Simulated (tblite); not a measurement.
# Geometry relaxation, with input and output: C5H11F3Si2 (part 1 of 4)

C5H11F3Si2, SMILES C[Si]1(CC(F)(F)F)C[SiH2]C1, computed with GFN2-xTB geometry optimisation, gas phase (tblite 0.8.0).

It belongs to a series of runs on one base structure; here: H on Si replaced by CH2CF3.

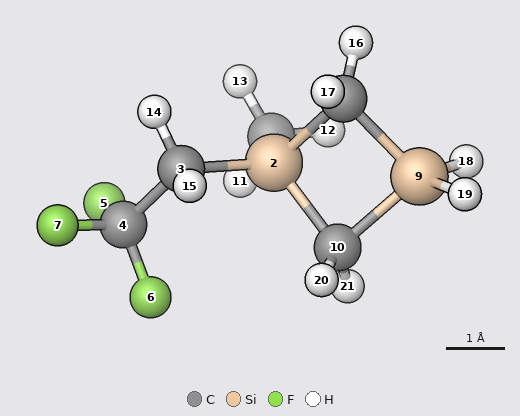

Fig. 1: The starting structure (ball-and-stick view, seen at an oblique angle; atoms are numbered from 1 in the order of the input).

Input file:
```
{"job": {"kind": "relax", "xc": "GFN2-xTB", "basis": "xTB"}, "charge": 0, "multiplicity": 1}
C      0.322500     1.978100    -0.108000
Si     0.098500     0.189000     0.150500
C     -1.580200    -0.375300     0.612800
C     -2.681600     0.023400    -0.370200
F     -2.802800     1.354000    -0.461300
F     -2.464300    -0.487800    -1.596300
F     -3.871300    -0.460700     0.059500
C      1.389000    -0.510400     1.366900
Si     2.442600    -0.961500    -0.155900
C      0.853600    -0.864800    -1.205400
H     -0.289600     2.330000    -0.954100
H      1.349400     2.250200    -0.314300
H     -0.004300     2.554200     0.782300
H     -1.844800     0.030800     1.592400
H     -1.599200    -1.453800     0.720100
H      1.835400     0.210400     2.052600
H      1.041700    -1.387800     1.921400
H      3.409200     0.104000    -0.497400
H      3.028100    -2.312900    -0.085000
H      0.381500    -1.832800    -1.342000
H      0.977600    -0.359300    -2.169100
```

The first line tells a small driver script what to run in tblite; the rest is the geometry in Å.

Hardware: 1 CPU thread, shared host.

Command:
```bash
OMP_NUM_THREADS=1 python <driver script> task.json out
```

What the program printed:
```
step      E/eV     max force
  0    -923.33885    2.251
  1    -923.48552    0.522
  2    -923.52044    0.387
  3    -923.55893    0.397
  4    -923.58239    0.394
  5    -923.60057    0.287
  6    -923.61385    0.266
  7    -923.62440    0.297
  8    -923.63155    0.172
  9    -923.63608    0.148
 10    -923.63947    0.132
 11    -923.64303    0.182
 12    -923.64650    0.139
 13    -923.64894    0.100
 14    -923.65030    0.073
 15    -923.65123    0.074
 16    -923.65223    0.088
 17    -923.65344    0.087
 18    -923.65472    0.075
 19    -923.65602    0.103
 20    -923.65755    0.141
 21    -923.65945    0.179
 22    -923.66140    0.146
 23    -923.66282    0.078
 24    -923.66381    0.076
 25    -923.66493    0.125
 26    -923.66664    0.186
 27    -923.66878    0.183
 28    -923.67054    0.101
 29    -923.67155    0.059
 30    -923.67220    0.070
 31    -923.67279    0.093
 32    -923.67335    0.076
 33    -923.67373    0.036
 34    -923.67400    0.041
 35    -923.67425    0.037
 36    -923.67451    0.041
 37    -923.67476    0.047
 38    -923.67501    0.050
 39    -923.67533    0.049
 40    -923.67583    0.075
 41    -923.67652    0.091
 42    -923.67731    0.076
 43    -923.67808    0.063
 44    -923.67889    0.066
 45    -923.68006    0.092
 46    -923.68183    0.138
 47    -923.68387    0.144
 48    -923.68559    0.102
 49    -923.68684    0.086
 50    -923.68772    0.078
 51    -923.68840    0.073
 52    -923.68892    0.054
 53    -923.68931    0.052
 54    -923.68970    0.047
 55    -923.69034    0.067
 56    -923.69099    0.066
 57    -923.69164    0.054
 58    -923.69217    0.053
 59    -923.69272    0.058
 60    -923.69324    0.052
 61    -923.69367    0.045
 62    -923.69401    0.036
 63    -923.69433    0.048
 64    -923.69473    0.049
 65    -923.69508    0.037
 66    -923.69536    0.032
 67    -923.69552    0.026
 68    -923.69564    0.026
 69    -923.69577    0.026
 70    -923.69597    0.033
 71    -923.69629    0.044
 72    -923.69679    0.059
 73    -923.69722    0.062
 74    -923.69788    0.042
 75    -923.69815    0.043
 76    -923.69836    0.042
 77    -923.69856    0.042
 78    -923.69887    0.048
 79    -923.69914    0.048
 80    -923.69936    0.027
 81    -923.69950    0.023
 82    -923.69958    0.023
 83    -923.69964    0.025
 84    -923.69971    0.018
 85    -923.69977    0.022
 86    -923.69984    0.020
 87    -923.69990    0.021
 88    -923.69997    0.022
 89    -923.70006    0.018
 90    -923.70017    0.020
 91    -923.70025    0.020
 92    -923.70030    0.021
 93    -923.70035    0.020
 94    -923.70043    0.020
 95    -923.70054    0.024
 96    -923.70068    0.025
 97    -923.70080    0.023
 98    -923.70087    0.021
 99    -923.70093    0.018
100    -923.70098    0.015
101    -923.70102    0.016
102    -923.70106    0.016
103    -923.70110    0.012
104    -923.70113    0.011
105    -923.70115    0.012
106    -923.70117    0.012
107    -923.70119    0.008
```

Trajectory as extended XYZ (Å, eV, eV/Å), 39 of the 108 frames kept, from step=0 to step=107:
```
21
Properties=species:S:1:pos:R:3:forces:R:3 step=0 energy=-923.33885
C     0.3225    1.9781   -0.1080   -0.5470   2.1830  -0.0630
Si    0.0985    0.1890    0.1505    0.8370  -0.9320   0.1060
C    -1.5802   -0.3753    0.6128   -2.0420  -0.0700   0.3240
C    -2.6816    0.0234   -0.3702    0.8430  -0.7310   1.1340
F    -2.8028    1.3540   -0.4613   -0.1240  -0.1600  -0.2960
F    -2.4643   -0.4878   -1.5963   -0.2180   0.3770   0.2080
F    -3.8713   -0.4607    0.0595    0.0300   0.2450  -0.3920
C     1.3890   -0.5104    1.3669    0.1540   0.1470   0.2130
Si    2.4426   -0.9615   -0.1559    0.6000  -0.5110   0.0450
C     0.8536   -0.8648   -1.2054    0.4730   0.1690  -0.7570
H    -0.2896    2.3300   -0.9541    0.2550  -0.0230   0.3490
H     1.3494    2.2502   -0.3143    0.0620  -0.0440   0.0090
H    -0.0043    2.5542    0.7823    0.2020  -0.2330  -0.5490
H    -1.8448    0.0308    1.5924   -0.1950   0.0240  -0.1630
H    -1.5992   -1.4538    0.7201   -0.1260  -0.1430  -0.1190
H     1.8354    0.2104    2.0526   -0.1220  -0.2960   0.0340
H     1.0417   -1.3878    1.9214    0.2050   0.3300  -0.0340
H     3.4092    0.1040   -0.4974   -0.2020  -0.2690   0.0700
H     3.0281   -2.3129   -0.0850    0.0310   0.2420  -0.0550
H     0.3815   -1.8328   -1.3420    0.0340   0.1100  -0.2040
H     0.9776   -0.3593   -2.1691   -0.1510  -0.4150   0.1380
21
Properties=species:S:1:pos:R:3:forces:R:3 step=3 energy=-923.55893
C     0.3106    2.0318   -0.1112    0.0060  -0.2920  -0.0050
Si    0.1131    0.1751    0.1531   -0.1000   0.1230  -0.0990
C    -1.6274   -0.3864    0.6348    0.3570  -0.0350   0.1690
C    -2.6690    0.0030   -0.3345   -0.2250   0.1050  -0.1140
F    -2.8047    1.3347   -0.4746    0.0480   0.0660   0.0570
F    -2.4712   -0.4669   -1.5769    0.1250  -0.0780  -0.0140
F    -3.8801   -0.4488    0.0365   -0.3310  -0.0320  -0.0410
C     1.4060   -0.5095    1.3682    0.1110   0.0260  -0.1470
Si    2.4684   -0.9855   -0.1532   -0.0520  -0.0230   0.0270
C     0.8867   -0.8685   -1.2269    0.0810   0.0650   0.0910
H    -0.2892    2.3443   -0.9522   -0.0730   0.2540  -0.0890
H     1.3516    2.2539   -0.3138   -0.0230   0.1080  -0.0030
H    -0.0022    2.5646    0.7730   -0.0470   0.2840   0.0660
H    -1.8686    0.0377    1.5984   -0.2770   0.0140   0.1950
H    -1.6150   -1.4660    0.7147   -0.2050  -0.1570   0.0630
H     1.8326    0.1987    2.0630    0.0720  -0.0040   0.1300
H     1.0546   -1.3716    1.9241    0.0840  -0.0030   0.0820
H     3.3991    0.0872   -0.4930    0.0570  -0.0580   0.0080
H     3.0378   -2.3100   -0.0880    0.2560  -0.2820  -0.0090
H     0.3866   -1.8237   -1.3583    0.0920   0.0260  -0.1480
H     0.9713   -0.3770   -2.1836    0.0450  -0.1060  -0.2190
21
Properties=species:S:1:pos:R:3:forces:R:3 step=6 energy=-923.61385
C     0.3018    2.0407   -0.1133   -0.0750   0.0940   0.0080
Si    0.1109    0.1792    0.1462   -0.0510  -0.0500   0.0290
C    -1.6325   -0.3968    0.6626   -0.2420   0.0560  -0.0960
C    -2.6832   -0.0003   -0.3225    0.0170   0.0190  -0.0550
F    -2.8010    1.3302   -0.4735    0.0010   0.1060   0.1550
F    -2.4609   -0.4649   -1.5639    0.0910  -0.1640   0.0030
F    -3.9152   -0.4423    0.0160    0.0650   0.0370  -0.0090
C     1.4254   -0.5061    1.3594   -0.1080   0.0340   0.0540
Si    2.4830   -1.0088   -0.1500    0.0040  -0.0780  -0.0430
C     0.9108   -0.8650   -1.2356   -0.1770   0.0740  -0.0290
H    -0.2943    2.3811   -0.9570    0.0560   0.0570   0.0910
H     1.3465    2.2679   -0.3135   -0.1200   0.0270   0.0020
H    -0.0047    2.5999    0.7692    0.0130   0.0060  -0.1230
H    -1.9130    0.0392    1.6212   -0.0180  -0.1790  -0.0340
H    -1.6483   -1.4857    0.7213   -0.0780   0.1260   0.1560
H     1.8400    0.1902    2.0804    0.0940   0.0200  -0.0980
H     1.0733   -1.3601    1.9320    0.0240  -0.0350  -0.0380
H     3.4017    0.0703   -0.4897    0.1450  -0.0220  -0.0140
H     3.0727   -2.3372   -0.0913    0.1250  -0.0740  -0.0100
H     0.4023   -1.8142   -1.3838    0.0710  -0.0430   0.0080
H     0.9756   -0.4002   -2.2145    0.1620  -0.0120   0.0430
21
Properties=species:S:1:pos:R:3:forces:R:3 step=8 energy=-923.63155
C     0.2943    2.0442   -0.1133   -0.0420   0.1170  -0.0020
Si    0.1042    0.1796    0.1452   -0.0780  -0.0080   0.0880
C    -1.6448   -0.3964    0.6661   -0.1690   0.0100  -0.0310
C    -2.6896    0.0020   -0.3249    0.0770  -0.0230   0.0550
F    -2.7992    1.3371   -0.4614   -0.0210  -0.0640   0.0090
F    -2.4496   -0.4770   -1.5600   -0.0190   0.0240   0.0770
F    -3.9252   -0.4381    0.0087    0.1190   0.0730  -0.0770
C     1.4251   -0.5027    1.3583   -0.0260  -0.0330  -0.0170
Si    2.4864   -1.0210   -0.1518    0.0240  -0.0220  -0.0360
C     0.9067   -0.8586   -1.2385    0.0350  -0.0550  -0.0050
H    -0.2934    2.3995   -0.9538   -0.0220   0.0010   0.0050
H     1.3363    2.2754   -0.3134   -0.0250  -0.0150  -0.0080
H    -0.0056    2.6148    0.7610   -0.0330  -0.0210  -0.0030
H    -1.9311    0.0271    1.6282    0.0060  -0.0800  -0.0470
H    -1.6665   -1.4844    0.7354   -0.0400   0.0990   0.0720
H     1.8501    0.1893    2.0796    0.0510   0.0110  -0.1490
H     1.0813   -1.3596    1.9326   -0.0120  -0.0150  -0.0380
H     3.4139    0.0624   -0.4897    0.0580  -0.1310   0.0120
H     3.0952   -2.3538   -0.0931    0.0020   0.1230  -0.0200
H     0.4131   -1.8142   -1.3925   -0.0040  -0.0450   0.0350
H     0.9896   -0.4087   -2.2232    0.1180   0.0560   0.0800
21
Properties=species:S:1:pos:R:3:forces:R:3 step=11 energy=-923.64303
C     0.2855    2.0526   -0.1134   -0.0170  -0.0690   0.0030
Si    0.0929    0.1806    0.1510    0.0440   0.0260  -0.0590
C    -1.6595   -0.3954    0.6686    0.1560  -0.0180   0.0920
C    -2.6886    0.0032   -0.3233   -0.0390   0.0250  -0.0160
F    -2.7993    1.3371   -0.4545    0.0220   0.0310  -0.0670
F    -2.4433   -0.4816   -1.5525    0.0220   0.0530  -0.0490
F    -3.9244   -0.4298   -0.0029   -0.1020  -0.0280   0.0000
C     1.4230   -0.5049    1.3527    0.0230  -0.0290  -0.0630
Si    2.4880   -1.0286   -0.1558   -0.0400   0.0380   0.0220
C     0.9078   -0.8602   -1.2373    0.0180  -0.0140   0.0620
H    -0.2977    2.4115   -0.9534   -0.0650  -0.0110  -0.0340
H     1.3280    2.2782   -0.3143   -0.0010  -0.0190  -0.0010
H    -0.0114    2.6236    0.7589   -0.0500   0.0090   0.0600
H    -1.9438    0.0141    1.6313   -0.0460   0.0900   0.0860
H    -1.6830   -1.4773    0.7513   -0.0180  -0.0970  -0.0130
H     1.8622    0.1902    2.0613    0.0170   0.0040  -0.0900
H     1.0846   -1.3615    1.9294   -0.0130   0.0010   0.0000
H     3.4294    0.0420   -0.4885    0.0620  -0.0820  -0.0010
H     3.1100   -2.3511   -0.0967    0.0040   0.0440  -0.0120
H     0.4191   -1.8189   -1.3940   -0.0140   0.0110   0.0050
H     1.0117   -0.4071   -2.2185    0.0370   0.0360   0.0750
21
Properties=species:S:1:pos:R:3:forces:R:3 step=14 energy=-923.65030
C     0.2757    2.0561   -0.1131   -0.0260  -0.0210   0.0050
Si    0.0896    0.1824    0.1500   -0.0030  -0.0250  -0.0170
C    -1.6615   -0.3969    0.6799   -0.0530   0.0010   0.0040
C    -2.6897    0.0049   -0.3208   -0.0060   0.0020  -0.0020
F    -2.7970    1.3387   -0.4578    0.0270   0.0180  -0.0150
F    -2.4367   -0.4771   -1.5505    0.0310   0.0220  -0.0110
F    -3.9318   -0.4253   -0.0128    0.0030  -0.0100   0.0140
C     1.4237   -0.5094    1.3433   -0.0090   0.0230   0.0180
Si    2.4875   -1.0318   -0.1564    0.0350  -0.0170   0.0100
C     0.9111   -0.8633   -1.2317   -0.0300   0.0300  -0.0050
H    -0.3079    2.4176   -0.9551   -0.0190  -0.0450   0.0360
H     1.3204    2.2778   -0.3148   -0.0480  -0.0010   0.0110
H    -0.0213    2.6287    0.7620   -0.0160  -0.0480  -0.0250
H    -1.9571    0.0150    1.6416    0.0200   0.0590   0.0030
H    -1.6965   -1.4813    0.7614    0.0220  -0.0080  -0.0150
H     1.8733    0.1913    2.0368    0.0110   0.0170   0.0090
H     1.0857   -1.3617    1.9267    0.0010   0.0230   0.0150
H     3.4489    0.0166   -0.4878    0.0710   0.0040  -0.0180
H     3.1211   -2.3434   -0.1009    0.0190  -0.0680  -0.0020
H     0.4215   -1.8204   -1.3948   -0.0120   0.0320  -0.0230
H     1.0321   -0.4015   -2.2056   -0.0180   0.0130   0.0070
21
Properties=species:S:1:pos:R:3:forces:R:3 step=17 energy=-923.65344
C     0.2684    2.0513   -0.1122   -0.0170  -0.0140   0.0030
Si    0.0868    0.1795    0.1482   -0.0430  -0.0220   0.0720
C    -1.6663   -0.3968    0.6846   -0.0020   0.0210  -0.0320
C    -2.6909    0.0066   -0.3209    0.0320   0.0050   0.0070
F    -2.7921    1.3416   -0.4617   -0.0150  -0.0300   0.0270
F    -2.4300   -0.4714   -1.5516   -0.0080  -0.0060   0.0350
F    -3.9339   -0.4252   -0.0144    0.0490   0.0370  -0.0410
C     1.4235   -0.5079    1.3417    0.0330   0.0080  -0.0010
Si    2.4921   -1.0345   -0.1554    0.0260  -0.0200  -0.0210
C     0.9095   -0.8609   -1.2294    0.0700  -0.0200  -0.0150
H    -0.3165    2.4115   -0.9515   -0.0450  -0.0250  -0.0150
H     1.3110    2.2770   -0.3134   -0.0040   0.0030  -0.0040
H    -0.0288    2.6226    0.7615   -0.0360  -0.0220   0.0300
H    -1.9580    0.0253    1.6452    0.0210  -0.0180  -0.0550
H    -1.6976   -1.4834    0.7625   -0.0110   0.0710   0.0230
H     1.8785    0.1950    2.0292   -0.0090   0.0190   0.0290
H     1.0858   -1.3580    1.9284    0.0130   0.0290   0.0200
H     3.4670    0.0067   -0.4904    0.0010  -0.0460   0.0020
H     3.1267   -2.3501   -0.1027   -0.0220  -0.0080  -0.0010
H     0.4197   -1.8161   -1.3985   -0.0100   0.0090  -0.0260
H     1.0360   -0.3959   -2.1997   -0.0250   0.0290  -0.0370
21
Properties=species:S:1:pos:R:3:forces:R:3 step=20 energy=-923.65755
C     0.2532    2.0433   -0.1101   -0.0170  -0.0010   0.0090
Si    0.0804    0.1715    0.1542    0.1340   0.0150  -0.0420
C    -1.6728   -0.3933    0.6881    0.1060   0.0190  -0.0050
C    -2.6883    0.0105   -0.3208    0.0050   0.0230  -0.0330
F    -2.7871    1.3439   -0.4624   -0.0250   0.0500   0.0300
F    -2.4195   -0.4654   -1.5490    0.0050  -0.0460  -0.0360
F    -3.9320   -0.4192   -0.0241   -0.0300   0.0050  -0.0180
C     1.4294   -0.5045    1.3389    0.0540  -0.0140   0.0070
Si    2.5022   -1.0428   -0.1568   -0.0480  -0.0010  -0.0030
C     0.9168   -0.8590   -1.2286   -0.0080   0.0080  -0.0150
H    -0.3371    2.3992   -0.9479   -0.0280  -0.0220  -0.0070
H     1.2943    2.2766   -0.3120   -0.0210  -0.0020  -0.0080
H    -0.0469    2.6107    0.7650   -0.0360  -0.0040   0.0280
H    -1.9586    0.0378    1.6439   -0.0200  -0.0130   0.0110
H    -1.7036   -1.4770    0.7699   -0.0420  -0.0080   0.0440
H     1.8858    0.2035    2.0213   -0.0180   0.0120   0.0150
H     1.0896   -1.3475    1.9346    0.0440   0.0060   0.0230
H     3.4959   -0.0179   -0.4937   -0.0360  -0.0470   0.0110
H     3.1328   -2.3624   -0.1057   -0.0520   0.0100   0.0090
H     0.4172   -1.8078   -1.4095    0.0400  -0.0010  -0.0200
H     1.0396   -0.3833   -2.1958   -0.0100   0.0130   0.0030
```

Timing: the GFN2-xTB geometry optimisation behind this (21 atoms in its input) took 3.7 s of wall time on one thread of Intel Xeon at 2.5 GHz, with a peak memory of 0.18 GiB. The machine was shared with other jobs, which can slow a run.
